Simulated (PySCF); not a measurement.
**Geometry relaxation, with input and output: BH2F**

The run: geometry relaxation of BH2F. Method and program: PBE0-D3(BJ)/def2-SVP geometry optimisation, gas phase (PySCF 2.14.0).

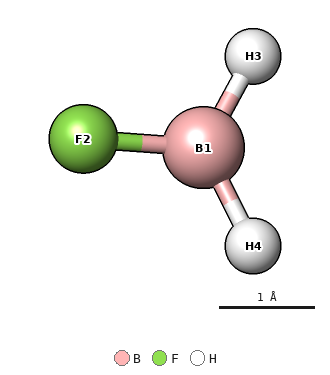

Figure 1. The starting structure (ball-and-stick view, seen at a tilt; atoms are numbered from 1 in the order of the input). Bond lengths as drawn: B–F 1.31 Å and B–H 1.17 Å.

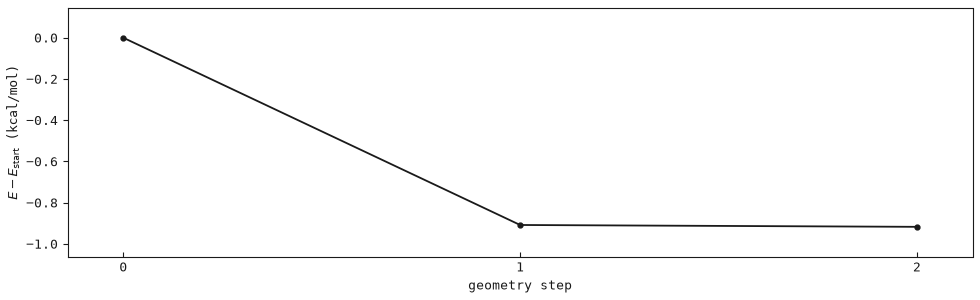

Figure 2. Progress of the relaxation, step by step (steps are counted from 0).

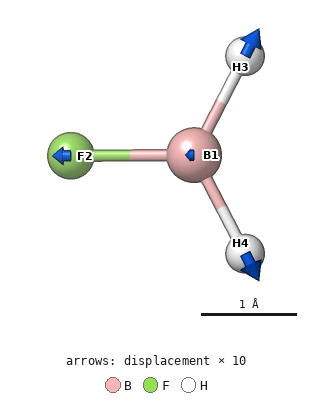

Figure 3. The starting structure with the displacements as blue arrows, magnified 10 times (ball-and-stick view, seen on its broad side). The two geometries are laid on each other by the best rigid fit. Over 2 geometry steps the energy falls by 0.92 kcal/mol. The largest force component goes from 0.82 to 0.016 eV/Å. The largest moves after the best rigid fit, 0.033 Å, are those of H3 and H4. By element the largest moves are H 0.033 Å, F 0.020 Å, B 0.010 Å. Among the contacts that change: B1–H3 1.172 → 1.210 Å, B1–F2 1.305 → 1.316 Å. (Atoms are counted from 1 in the order of the input.)

These pictures come from the run below.

### The input
```
{"job": {"xc": "PBE0", "basis": "def2-SVP", "d3": "d3bj", "grid": 1, "kind": "geom"}, "charge": 0, "multiplicity": 1}
B     -0.049166     0.012288    -0.216971
F      1.203740    -0.215527    -0.503344
H     -0.525330     1.001224    -0.627630
H     -0.608776    -0.788439     0.430597
```

The first line tells a small driver script what to run in PySCF; the rest is the geometry in Å.

Run as:
```bash
OMP_NUM_THREADS=1 python <driver script> task.json out
```

### The program's output
```
step   0  E = -125.68795002  max force = 0.015922
step   1  E = -125.68939726  max force = 0.001209
step   2  E = -125.68941155  max force = 0.000306
optimisation converged
```

### Trajectory as extended XYZ (Å, eV, eV/Å), 3 frames, from step=0 to step=2
```
4
Properties=species:S:1:pos:R:3:forces:R:3 step=0 energy=-3420.14333
B    -0.0492    0.0123   -0.2170    0.3470  -0.0662  -0.0810
F     1.2037   -0.2155   -0.5033    0.6110  -0.1097  -0.1286
H    -0.5253    1.0012   -0.6276   -0.4455   0.8188  -0.3271
H    -0.6088   -0.7884    0.4306   -0.5125  -0.6429   0.5367
4
Properties=species:S:1:pos:R:3:forces:R:3 step=1 energy=-3420.18271
B    -0.0391    0.0099   -0.2204   -0.0622   0.0113   0.0192
F     1.2281   -0.2149   -0.4931    0.0086   0.0053   0.0081
H    -0.5396    1.0272   -0.6468    0.0274  -0.0379   0.0032
H    -0.6303   -0.8131    0.4430    0.0261   0.0212  -0.0305
4
Properties=species:S:1:pos:R:3:forces:R:3 step=2 energy=-3420.18310
B    -0.0408    0.0097   -0.2209    0.0024   0.0021   0.0043
F     1.2326   -0.2057   -0.4742   -0.0086   0.0096   0.0157
H    -0.5395    1.0222   -0.6561    0.0040  -0.0122  -0.0066
H    -0.6333   -0.8171    0.4338    0.0022   0.0004  -0.0134
```

### Key numbers

| quantity | value |
| --- | --- |
| outcome | converged |
| total energy | −125.689412 hartree |
| dipole moment | 0.58 D |
| point group | C2v |
| hardware | 1 CPU thread, shared host |
| wall time | 1.3 s |
| peak memory | 0.25 GiB |

Hardware used: one thread of Intel Xeon at 2.6 GHz. The machine was shared with other jobs.
